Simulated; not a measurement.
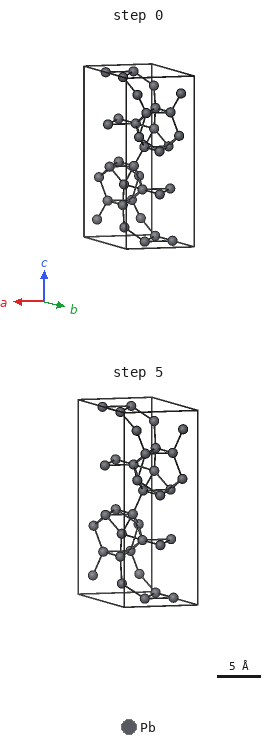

The structure of solid Pb (built on the alpha-boron_166 type) (coarse preliminary run) before (top) and after (bottom) a relaxation, at one scale.

Style: ball-and-stick. Shown: the conventional cell (3 times the calculation's cell), from a free direction. Lengths and directions refer to the drawn axes.

Case: alpha-boron type (R-3m, No. 166).

These are results of DFT PBE, scalar-relativistic, plane waves, PAW, not measurements.

Input file:
```yaml
crystal:
  lattice:
    - [4.0642957108, 2.3465222228, 6.931258692]
    - [-4.0642957108, 2.3465222228, 6.931258692]
    - [0.0, -4.6930444453, 6.931258692]
  atoms:
    - { symbol: Pb, position: [0.01019, 0.65361, 0.01019] }
    - { symbol: Pb, position: [0.01019, 0.01019, 0.65361] }
    - { symbol: Pb, position: [0.65361, 0.01019, 0.01019] }
    - { symbol: Pb, position: [0.98981, 0.34639, 0.98981] }
    - { symbol: Pb, position: [0.34639, 0.98981, 0.98981] }
    - { symbol: Pb, position: [0.98981, 0.98981, 0.34639] }
    - { symbol: Pb, position: [0.22118, 0.6306, 0.22118] }
    - { symbol: Pb, position: [0.22118, 0.22118, 0.6306] }
    - { symbol: Pb, position: [0.6306, 0.22118, 0.22118] }
    - { symbol: Pb, position: [0.77882, 0.3694, 0.77882] }
    - { symbol: Pb, position: [0.3694, 0.77882, 0.77882] }
    - { symbol: Pb, position: [0.77882, 0.77882, 0.3694] }
basis:
  ecutwfc: 420
kpoints:
  mp_grid: { grid: [3, 3, 3] }
hamiltonian:
  xc: pbe
scf:
  occupations: { method: gaussian, width: 0.1 }
  lower_state_search: "off"
output:
  forces: true
  stress: true
  eigenvalues: true
relax:
  adjacent_minimum: "off"
  f_tol: 0.04
  max_steps: 70
  cell: { stress_tol: 0.4 }
```

> Summarise the run.

After 4 accepted moves (5 points after the start) the energy has fallen by 553 meV per atom. Largest force component: 2.5 eV/Å at the start, 0.032 eV/Å at the end. Pressure: 17.85 GPa at the start and 0.11 GPa at the end. At 1 point the geometry stayed and the basis and grid were re-selected for the new cell (energy shift of 2.7 meV per atom at most each time). The largest moves relative to the cell, 0.14 Å, are those of Pb1, Pb2, Pb3, Pb4, Pb5 and Pb6. Pb6 goes along [−1 −2 −1]. The drawn cell changes as follows: a = b 8.129 → 8.841 Å (+8.8 %), c 20.794 → 23.674 Å (+13.8 %); the volume changes by +34.7 %. Among the contacts that change: Pb1–Pb4 2.762 → 3.268 Å, Pb7–Pb11 2.950 → 3.345 Å, Pb1–Pb2 2.898 → 3.270 Å, Pb1–Pb7 2.975 → 3.297 Å. Among the angles between lasting bonds that change: Pb4–Pb1–Pb7 129.2° → 134.1°, Pb2–Pb1–Pb4 115.0° → 110.6°, Pb11–Pb1–Pb12 107.0° → 110.4°. The space group stays R-3m (No. 166).

The PBE cell relaxation behind this (12 atoms in its input) took 1.9 min (wall time) on one thread (processor not recorded). The program was a development build.
